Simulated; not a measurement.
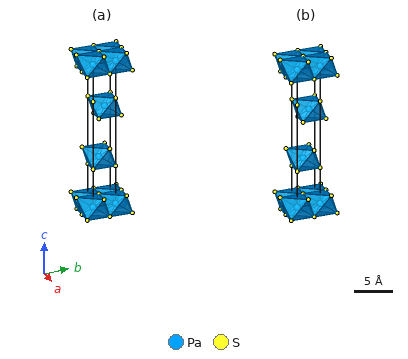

The structure of crystalline PaS2 (built on the CdCl2 type) (coarse preliminary run) before (left) and after (right) a relaxation, at one scale.

The picture is a polyhedral view of the conventional cell (3 times the calculation's cell), seen slightly off an axis. Lengths and directions refer to the drawn axes.

Case: volume 28.776 Å^3/atom.

All numbers below come from DFT PBEsol, scalar-relativistic, plane waves, PAW.

Input file:
```yaml
crystal:
  lattice:
    - [1.9661704086, 1.1351690147, 6.4464948387]
    - [-1.9661704086, 1.1351690147, 6.4464948387]
    - [0.0, -2.2703380294, 6.4464948387]
  atoms:
    - { symbol: Pa, position: [0.0, 0.0, 0.0], spin: 0.79 }
    - { symbol: S, position: [0.2625450886, 0.2625450886, 0.2625450886] }
    - { symbol: S, position: [0.7374549114, 0.7374549114, 0.7374549114] }
basis:
  ecutwfc: 420
  ecutrho_ratio: 4
kpoints:
  mp_grid: { grid: [6, 6, 6] }
hamiltonian:
  xc: pbesol
scf:
  occupations: { method: gaussian, width: 0.05 }
output:
  forces: true
  stress: true
  eigenvalues: true
  populations: true
magnetization:
  spin_polarized: true
relax:
  f_tol: 0.04
  max_steps: 40
  cell: { stress_tol: 0.4, fix: [volume] }
```

Summarise the run.

The largest moves relative to the cell, 0.069 Å, are those of S2 and S3. S2 goes along −c. Pa stays in place. The drawn cell changes at constant volume: a = b 3.932 → 4.004 Å (+1.8 %), c 19.339 → 18.652 Å (−3.6 %). Near-neighbour distances that change, for instance: Pa1–S2 2.651 → 2.697 Å. The space group stays R-3m (No. 166). The energy falls by 58.3 meV per cell of the calculation in 2 accepted moves (4 points after the start). The largest force component goes from 0.53 to 0.023 eV/Å. Pressure: 3.66 GPa at the start and −0.35 GPa at the end. The line search rejected the trial step at point 1 of the run, counted from 0. At 1 point the geometry stayed and the basis and grid were re-selected for the new cell (energy shift of 0.1 meV per cell of the calculation at most each time).

Time and hardware: the PBEsol fixed-volume relaxation behind this (3 atoms in its input) took 28 s of wall time on 4 threads (processor not recorded). The program was a development build.
